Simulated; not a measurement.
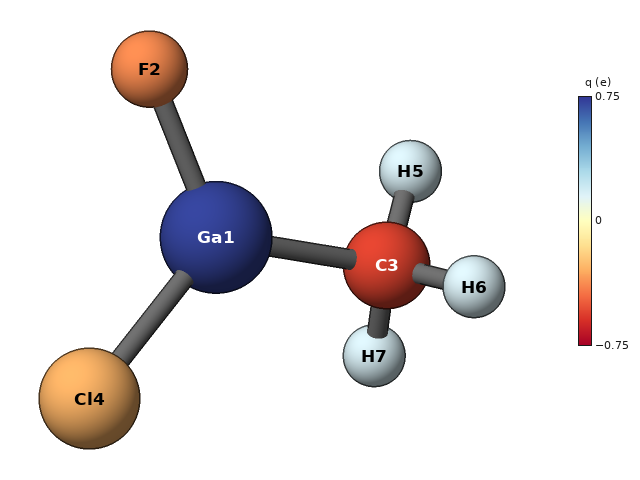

Atoms are coloured by their Mulliken charges. The geometry was computed by an optimisation with PBE0-D4/def2-TZVP. Properties computed with RKS PBE0-D4/def2-TZVP.

### Which atom carries the highest charge (most positive or least negative)?

Ga1 (0.71 e).

### And the lowest?

C3 (−0.55 e).

List the Mulliken charges.

| atom | value (e) |
| --- | --- |
| Ga1 | 0.71 |
| F2 | −0.38 |
| C3 | −0.55 |
| Cl4 | −0.28 |
| H5 | 0.17 |
| H6 | 0.16 |
| H7 | 0.16 |

Mulliken values depend strongly on the basis set and can even reverse the polarity of a bond.

Run time: the PBE0-D4/def2-TZVP relaxation behind this (7 atoms in its input) took 11 s (wall time) on 4 threads of Arm Neoverse V2. The host was shared with other jobs. The program was a development build.
